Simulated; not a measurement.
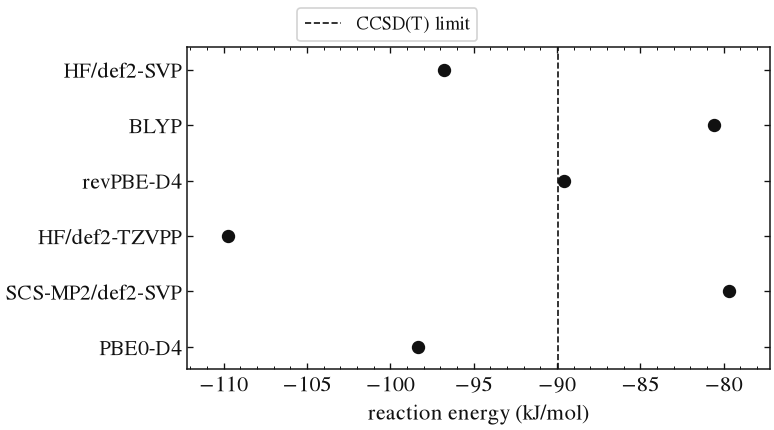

Electronic reaction energy of MgH₂O ([OH][MgH]) + HBr (Br) → MgHBr ([MgH][Br]) + H₂O (O) (SMILES in brackets) at several levels (functionals in def2-TZVPP unless a basis is named), isolated molecules at PBE0-D4 triple-zeta geometries, minima by their frequencies, no zero-point or thermal terms. The line is frozen-core CCSD(T) at the basis limit (MP2 extrapolated from triple and quadruple zeta, plus CCSD(T) less MP2 in a smaller set). No dispersion term is added to BLYP. The distance of HF/def2-SVP and SCS-MP2/def2-SVP to the limit includes basis error.

**Which level comes closest to the line (CCSD(T) limit), and which misses most?**

Closest revPBE-D4 (−89.6 kJ/mol), against −90.0 kJ/mol; farthest HF/def2-TZVPP (−109.8 kJ/mol).

**Give the values.**

| level | kJ/mol | less CCSD(T) limit |
| --- | --- | --- |
| HF/def2-SVP | −96.8 | −6.8 |
| BLYP | −80.6 | 9.4 |
| revPBE-D4 | −89.6 | 0.4 |
| HF/def2-TZVPP | −109.8 | −19.8 |
| SCS-MP2/def2-SVP | −79.7 | 10.3 |
| PBE0-D4 | −98.4 | −8.4 |
| CCSD(T) limit | −90.0 | 0.0 |

Note: no scalar relativity up to krypton; outer-core shells are correlated without core-valence functions, which makes the correlated values less sure.
